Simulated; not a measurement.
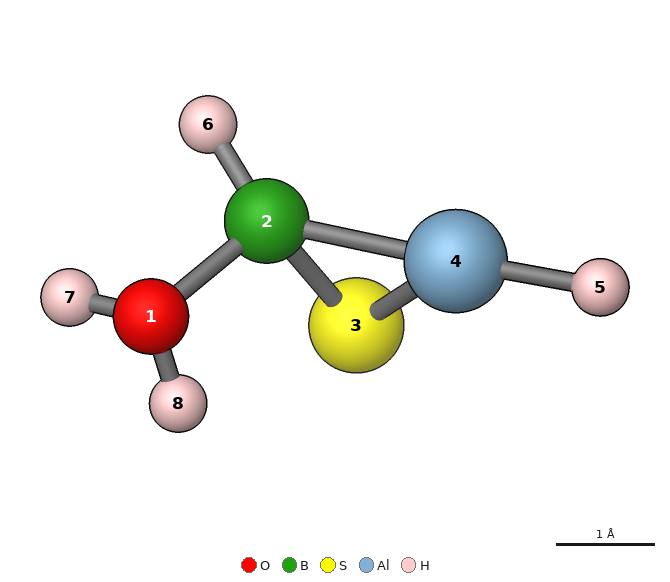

Computed geometry: PBE0-D4/def2-TZVP optimisation. No frequency run is at hand to confirm it as a minimum.

Estimate the angles B2–O1–H7, B2–O1–H8, H7–O1–H8, O1–B2–S3, O1–B2–Al4, O1–B2–H6, S3–B2–Al4, S3–B2–H6, Al4–B2–H6, B2–S3–Al4, B2–Al4–S3, B2–Al4–H5, S3–Al4–H5.

```csv
angle,degrees
B2–O1–H7,108.1
B2–O1–H8,102.8
H7–O1–H8,107.0
O1–B2–S3,106.1
O1–B2–Al4,117.2
O1–B2–H6,103.4
S3–B2–Al4,67.0
S3–B2–H6,120.9
Al4–B2–H6,135.0
B2–S3–Al4,59.1
B2–Al4–S3,53.9
B2–Al4–H5,176.1
S3–Al4–H5,130.0
```

The PBE0-D4/def2-TZVP run behind this (8 atoms in its input) took 20 s on 2 threads of Intel Xeon 6975P-C. The host was shared, and the program was a development build.
